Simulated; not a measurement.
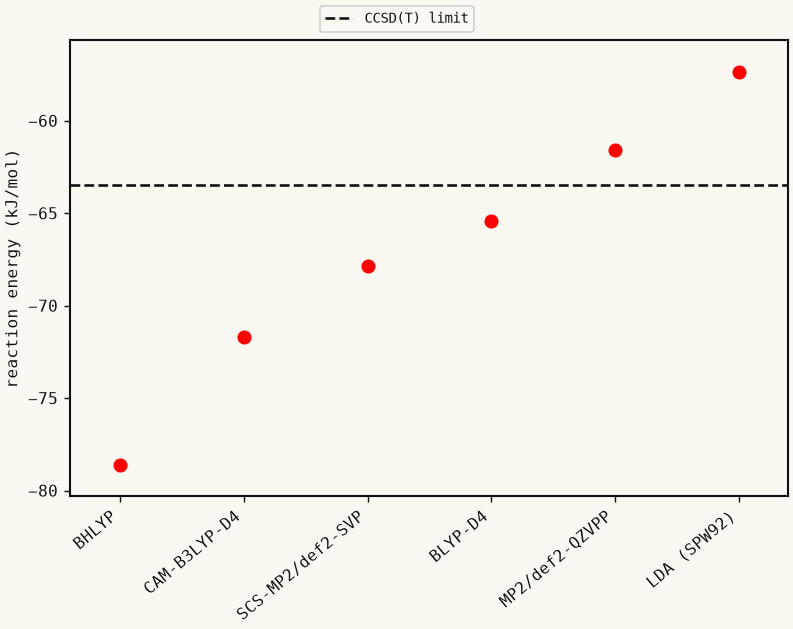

Electronic reaction energy of CH₁₀BNSi₂ (BN([SiH3])[SiH2]C) + SiH₃OF (O[SiH2]F) → CH₇FOSi₂ (C[SiH2]O[SiH2]F) + BSiNH₆ (BN[SiH3]) (SMILES in brackets) at several levels (functionals in def2-TZVPP unless a basis is named), isolated molecules at PBE0-D4 triple-zeta geometries, minima by their frequencies, no zero-point or thermal terms. The line is frozen-core CCSD(T) at the basis limit (MP2 extrapolated from triple and quadruple zeta, plus CCSD(T) less MP2 in a smaller set). No dispersion term is added to BHLYP. The distance of SCS-MP2/def2-SVP and MP2/def2-QZVPP to the limit includes basis error.

> What range do the values span, the line included?

From −78.6 kJ/mol (BHLYP) to −57.4 kJ/mol (LDA (SPW92)).

> Give the values.

| level | kJ/mol | less CCSD(T) limit |
| --- | --- | --- |
| BHLYP | −78.6 | −15.1 |
| CAM-B3LYP-D4 | −71.7 | −8.2 |
| SCS-MP2/def2-SVP | −67.8 | −4.4 |
| BLYP-D4 | −65.4 | −1.9 |
| MP2/def2-QZVPP | −61.6 | 1.9 |
| LDA (SPW92) | −57.4 | 6.1 |
| CCSD(T) limit | −63.5 | 0.0 |

Note: one conformer of each flexible molecule.
